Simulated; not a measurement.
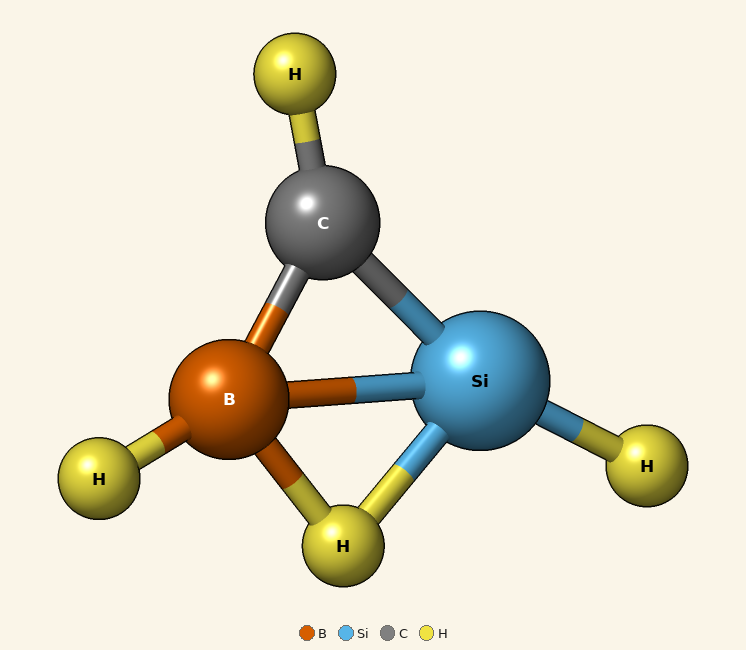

Rendered structure (ball-and-stick style).

Charge +1, singlet. The computed structure is the end point of a PBE-D4/def2-SVP optimisation. No frequency run is at hand to confirm it as a minimum.

Question: Give the formula.

Answer: CH4BSi(+), 7 atoms: 1 carbon, 4 hydrogen, 1 boron and 1 silicon.

Question: How many sets of symmetry-equivalent atoms are there?

Answer: 7: 1 B, 1 Si, 1 C, 1 H, 1 H, 1 H, 1 H.

Question: How many bonds of each kind are drawn?

Answer: 2 B–H, 2 Si–H, 1 B–Si, 1 C–Si, 1 C–B, 1 C–H. Sticks follow a distance rule.

Question: Which point group does it belong to?

Answer: Cs.

Run time: the run behind this (7 atoms in its input) took 6.5 s of wall time on 2 threads of Arm Neoverse V2. The host was shared with other jobs. The program was a development build.
